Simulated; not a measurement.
# 1T-PtS₂ bilayer from above and from the side

1T-PtS₂ bilayer; a = 3.560 Å in the plane. Cell and atoms were relaxed with PBE with D3(BJ) dispersion.

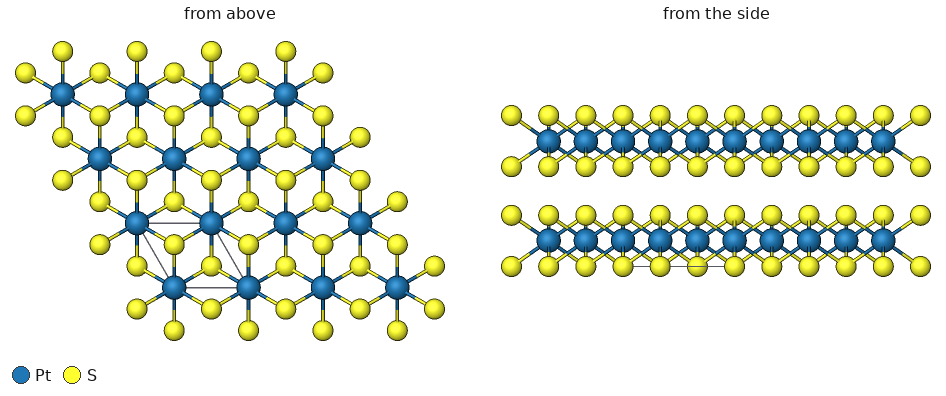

Two layers lie on one another. The gap between them, from the highest nuclei of one to the lowest of the next, measures 2.33 Å, and no bonds cross it. The closest atoms on its two sides are 3.10 Å apart. Each Pt has six S neighbours, 2.39–2.40 Å away, at the corners of a distorted octahedron. Seen from above, the upper and lower neighbours of Pt show at different places, turned by about 60°, which tells the octahedron from a prism.

The run (cell relaxation, PBE-D3(BJ), PtS2, 6 atoms, k-mesh 12×12×1, cutoff 420 eV) took 50 s on 4 threads of Arm Neoverse V1, shared host.
